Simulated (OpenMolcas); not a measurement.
# AlH (SMILES [AlH]): a chain of runs

Aim: the energy (UHF/6-311G), then a single-point energy (CASSCF(2,2)/6-311G), then the energy (CASPT2(2,2)/6-311G), then the energy (SC-NEVPT2(2,2)/6-311G), then a single-point energy (MRCI(2,2)/6-311G) of AlH. 

Program for the calculation: OpenMolcas 26.06.

**1. The system as given**

AlH has 2 atoms, charge 0, and is taken as a singlet. SMILES: `[AlH]`. The Al1–H2 distance was set to 3.227 Å, away from the relaxed value.

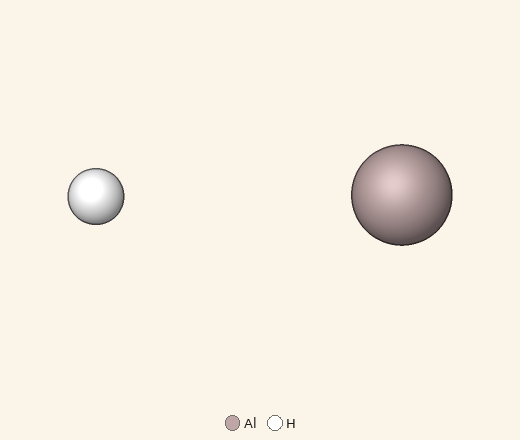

Viewed from a chosen angle; aluminium light grey, hydrogen white.

**2. The energy at UHF/6-311G (run 1)**

Input file mol.xyz:

```xyz
2

Al     0.000000     0.000000    -1.613430
H      0.000000     0.000000     1.613470
```

Input file step1.input:

```
* AlH Hartree-Fock
>>> EXPORT MOLCAS_PRINT=2
&gateway
baslib=$CurrDir
coord=mol.xyz
basis=6-311G
group=NoSym
&seward
&scf
uhf
scramble=0.25
prorbitals=1 1
```

The basis set 6-311G is read from a file made from the Basis Set Exchange's data (not shown).

The run is started by

```console
$ export MOLCAS_MEM=1860
$ pymolcas step1.input > step1.log
```

What it wrote:

```text
--- Start Module: gateway ---
[...]
--- Stop Module: gateway /rc=_RC_ALL_IS_WELL_ ---
--- Start Module: seward ---
[...]
      Basis functions           24
--- Stop Module: seward /rc=_RC_ALL_IS_WELL_ ---
--- Start Module: scf ---
[...]
       Convergence after  29 Iterations
[...]
::    Total SCF energy                               -242.3756870979
[...]
      Total spin, S                                     0.5421166402
[...]
      Total electronic charge=   14.000000
      Total            charge=   -0.000000
[...]
      Dipole Moment (debye):
      Origin of the operator (angstrom)=    0.0000    0.0000   -1.4972
                   X=  4.9390E-07               Y=  1.2332E-07               Z= -1.1205E+00           Total=  1.1205E+00
      Quadrupole Moment (debye*angstrom):
[...]
--- Stop Module: scf /rc=_RC_ALL_IS_WELL_ ---
[...]
```

It took 2.1 s on 1 thread of Arm Neoverse V1, shared host; peak memory 0.37 GiB.

**3. The energy at CASSCF(2,2)/6-311G (run 2)**

mol.xyz is that of step 2.

Input file step2.input:

```
&gateway
  baslib=$CurrDir
  coord=mol.xyz
  basis=6-311G
  group=NoSym

&seward

&rasscf
  fileorb=$CurrDir/step1.UnaOrb
  spin=1
  nactel=2 0 0
  inactive=6
  ras2=2
  orblisting=Nothing
```

The basis set 6-311G is read from a file made from the Basis Set Exchange's data (not shown).

The run is started by

```console
$ export MOLCAS_MEM=1860
$ pymolcas step2.input > step2.log
```

What it wrote:

```text
--- Start Module: gateway ---
[...]
--- Stop Module: gateway /rc=_RC_ALL_IS_WELL_ ---
--- Start Module: seward ---
[...]
      Basis functions           24
--- Stop Module: seward /rc=_RC_ALL_IS_WELL_ ---
--- Start Module: rasscf ---
[...]
      Number of active orbitals                  2
[...]
      Spin quantum number                      0.0
[...]
      Active orbitals                            2
[...]
      Number of CSFs                             3
[...]
      Number of root(s) required                 1
[...]
      Convergence after 12 iterations
[...]
      printout of CI-coefficients larger than  0.05 for root  1
      energy=    -242.390817
      conf/sym  11     Coeff  Weight
             1  20  -0.92095 0.84815
             3  02   0.38967 0.15185
      Natural orbitals and occupation numbers for root  1
      sym 1:   1.696307   0.303693
      ************************************************************************************************************************
      *                                                    Final results                                                     *
[...]
::    RASSCF root number  1 Total energy:   -242.39081704
[...]
      Total electronic charge=   14.000000
      Total            charge=   -0.000000
[...]
      Dipole Moment (debye):
      Origin of the operator (angstrom)=    0.0000    0.0000   -1.4972
                   X=  4.3269E-07               Y=  1.2314E-07               Z= -2.6403E+00           Total=  2.6403E+00
      Quadrupole Moment (debye*angstrom):
[...]
--- Stop Module: rasscf /rc=_RC_ALL_IS_WELL_ ---
[...]
```

It took 1.8 s on 1 thread of Arm Neoverse V1, shared host; peak memory 0.37 GiB.

**4. The energy at CASPT2(2,2)/6-311G (run 3)**

mol.xyz is that of step 3.

Input file step3.input:

```
* AlH CASPT2
&GATEWAY
BasLib=$CurrDir
Coord=mol.xyz
Basis=6-311G
Group=NoSym
&SEWARD
&RASSCF
FileOrb=$CurrDir/step2.RasOrb
Spin=1
Nactel=2 0 0
Inactive=6
Ras2=2
OrbListing=Nothing
&CASPT2
Imaginary=0.1
Frozen=5
```

The basis set 6-311G is read from a file made from the Basis Set Exchange's data (not shown).

The run is started by

```console
$ export MOLCAS_MEM=1860
$ pymolcas step3.input > step3.log
```

What it wrote:

```text
--- Start Module: gateway ---
[...]
--- Stop Module: gateway /rc=_RC_ALL_IS_WELL_ ---
[...]
      Basis functions           24
[...]
--- Start Module: rasscf ---
[...]
      Number of active orbitals                  2
[...]
      Spin quantum number                      0.0
[...]
      Active orbitals                            2
[...]
      Number of CSFs                             3
[...]
      Number of root(s) required                 1
[...]
      Convergence after  4 iterations
[...]
      printout of CI-coefficients larger than  0.05 for root  1
      energy=    -242.390817
      conf/sym  11     Coeff  Weight
             1  20  -0.92095 0.84816
             3  02   0.38967 0.15184
      Natural orbitals and occupation numbers for root  1
      sym 1:   1.696313   0.303687
      ************************************************************************************************************************
      *                                                    Final results                                                     *
[...]
::    RASSCF root number  1 Total energy:   -242.39081704
[...]
      Total electronic charge=   14.000000
      Total            charge=   -0.000000
[...]
      Dipole Moment (debye):
      Origin of the operator (angstrom)=    0.0000    0.0000   -1.4972
                   X=  6.0535E-07               Y=  1.5255E-07               Z= -2.6404E+00           Total=  2.6404E+00
      Quadrupole Moment (debye*angstrom):
[...]
--- Stop Module: rasscf /rc=_RC_ALL_IS_WELL_ ---
--- Start Module: caspt2 ---
[...]
 ###    WARNING: User changed nr of frozen orbitals.                         ###
 ###############################################################################
[...]
      E2 (Variational):          -0.0203144412
      Total energy:            -242.4111314811
[...]
      Reference weight:           0.98202
[...]
::    CASPT2 Root  1     Total energy:   -242.41113148
[...]
--- Stop Module: caspt2 /rc=_RC_ALL_IS_WELL_ ---
[...]
```

Wall time 1.6 s (1 thread of Arm Neoverse V1, shared host); peak memory 0.37 GiB.

**5. A single-point energy at SC-NEVPT2(2,2)/6-311G (run 4)**

mol.xyz is that of step 4.

Input file step4.inp:

```
&GATEWAY
BasLib=$CurrDir
Coord=mol.xyz
Basis=6-311G
Group=NoSym
&SEWARD
&RASSCF
FileOrb=$CurrDir/step2.RasOrb
Spin=1
Nactel=2 0 0
Inactive=6
Ras2=2
OrbListing=Nothing
&CASPT2
SC-NEVPT2
Frozen=5
```

The basis set 6-311G is read from a file made from the Basis Set Exchange's data (not shown).

The run is started by

```console
$ export MOLCAS_MEM=1860
$ pymolcas step4.inp > step4.log
```

What it wrote:

```text
--- Start Module: gateway ---
[...]
--- Stop Module: gateway /rc=_RC_ALL_IS_WELL_ ---
[...]
      Basis functions           24
[...]
--- Start Module: rasscf ---
[...]
      Number of active orbitals                  2
[...]
      Spin quantum number                      0.0
[...]
      Active orbitals                            2
[...]
      Number of CSFs                             3
[...]
      Number of root(s) required                 1
[...]
      Convergence after  4 iterations
[...]
      printout of CI-coefficients larger than  0.05 for root  1
      energy=    -242.390817
      conf/sym  11     Coeff  Weight
             1  20  -0.92095 0.84816
             3  02   0.38967 0.15184
      Natural orbitals and occupation numbers for root  1
      sym 1:   1.696313   0.303687
      ************************************************************************************************************************
      *                                                    Final results                                                     *
[...]
::    RASSCF root number  1 Total energy:   -242.39081704
[...]
      Total electronic charge=   14.000000
      Total            charge=   -0.000000
[...]
      Dipole Moment (debye):
      Origin of the operator (angstrom)=    0.0000    0.0000   -1.4972
                   X=  6.0535E-07               Y=  1.5255E-07               Z= -2.6404E+00           Total=  2.6404E+00
      Quadrupole Moment (debye*angstrom):
[...]
--- Stop Module: rasscf /rc=_RC_ALL_IS_WELL_ ---
--- Start Module: caspt2 ---
[...]
 ###    WARNING: User changed nr of frozen orbitals.                         ###
 ###############################################################################
[...]
      E2 (Variational):          -0.0198688938
[...]
      E2 (Variational):          -0.0198554742
      Total energy:            -242.4106725141
[...]
      Reference weight:           0.98259
[...]
::    SC-NEVPT2 Root  1     Total energy:   -242.41067251
[...]
--- Stop Module: caspt2 /rc=_RC_ALL_IS_WELL_ ---
[...]
```

Run time: 1.6 s. Hardware: 1 thread of Arm Neoverse V1, shared host; peak memory 0.37 GiB.

**6. The energy at MRCI(2,2)/6-311G (run 5)**

mol.xyz is that of step 5.

Input file step5.inp:

```
&GATEWAY
 BasLib = $CurrDir
 Coord = mol.xyz
 Basis = 6-311G
 Group = NoSym

&SEWARD

&RASSCF
 FileOrb = $CurrDir/step2.RasOrb
 Spin = 1
 Nactel = 2 0 0
 Inactive = 6
 Ras2 = 2
 OrbListing = Nothing

&MOTRA
 LumOrb
 Frozen = 5

&GUGA
 Electrons = 4
 Spin = 1
 Inactive = 1
 Active = 2
 CIAll = 1

&MRCI
 SDCI
```

The basis set 6-311G is read from a file made from the Basis Set Exchange's data (not shown).

The run is started by

```console
$ export MOLCAS_MEM=1860
$ pymolcas step5.inp > step5.log
```

What it wrote:

```text
--- Start Module: gateway ---
[...]
--- Stop Module: gateway /rc=_RC_ALL_IS_WELL_ ---
[...]
      Basis functions           24
[...]
      Number of active orbitals                  2
[...]
      Spin quantum number                      0.0
[...]
      Active orbitals                            2
[...]
      Number of CSFs                             3
[...]
      Number of root(s) required                 1
[...]
      Convergence after  4 iterations
[...]
      printout of CI-coefficients larger than  0.05 for root  1
      energy=    -242.390817
      conf/sym  11     Coeff  Weight
             1  20  -0.92095 0.84816
             3  02   0.38967 0.15184
      Natural orbitals and occupation numbers for root  1
      sym 1:   1.696313   0.303687
      ************************************************************************************************************************
      *                                                    Final results                                                     *
[...]
::    RASSCF root number  1 Total energy:   -242.39081704
[...]
      Dipole Moment (debye):
      Origin of the operator (angstrom)=    0.0000    0.0000   -1.4972
                   X=  6.0535E-07               Y=  1.5255E-07               Z= -2.6404E+00           Total=  2.6404E+00
      Quadrupole Moment (debye*angstrom):
[...]
      *** WARNING: Default frozen orbitals is overwritten by user input.
      *** Default values:   2
[...]
--- Start Module: guga ---
[...]
--- Stop Module: guga /rc=_RC_ALL_IS_WELL_ ---
--- Start Module: mrci ---
[...]
       (But an ACPF correction will be computed)
       USE THE DEFAULT ACPF G-VALUE GFAC=  0.50000000000000000
[...]
                      CI ENERGY:  -242.42391789
[...]
                ACPF CORRECTION:    -0.00087874
[...]
      Total electronic charge=   14.000000
      Total            charge=    0.000000
[...]
     ACPF CORRECTION:     -0.00087874
[...]
  CI State   1     Total energy:   -242.42391789     QDav:     -0.00180540     QACPF:     -0.00087874
[...]
--- Stop Module: mrci /rc=_RC_ALL_IS_WELL_ ---
[...]
```

Wall time 1.8 s (1 thread of Arm Neoverse V1, shared host); peak memory 0.37 GiB.

**7. Outcome**

| quantity | value |
| --- | --- |
| run 1, UHF/6-311G: total energy | -242.37569 Eh |
| run 1, UHF/6-311G: dipole moment | 1.12 D |
| run 1, UHF/6-311G: HOMO energy | -5.90 eV |
| run 1, UHF/6-311G: LUMO energy | 0.29 eV |
| run 1, UHF/6-311G: HOMO–LUMO gap | 6.19 eV |
| run 1, UHF/6-311G: ⟨S²⟩ | 0.836 |
| run 2, CASSCF(2,2)/6-311G: total energy | -242.39082 Eh |
| run 2, CASSCF(2,2)/6-311G: dipole moment (CASSCF density) | 2.64 D |
| run 3, CASPT2(2,2)/6-311G: total energy | -242.41113 Eh |
| run 3, CASPT2(2,2)/6-311G: dipole moment (CASSCF density) | 2.64 D |
| run 4, SC-NEVPT2(2,2)/6-311G: total energy | -242.41067 Eh |
| run 4, SC-NEVPT2(2,2)/6-311G: dipole moment (CASSCF density) | 2.64 D |
| run 5, MRCI(2,2)/6-311G: total energy | -242.42392 Eh |
| run 5, MRCI(2,2)/6-311G: dipole moment (CASSCF density) | 2.64 D |

What this shows: ⟨S²⟩ (run 1, UHF/6-311G) is 0.84 where a pure singlet has 0.00: the reference is spin-contaminated.
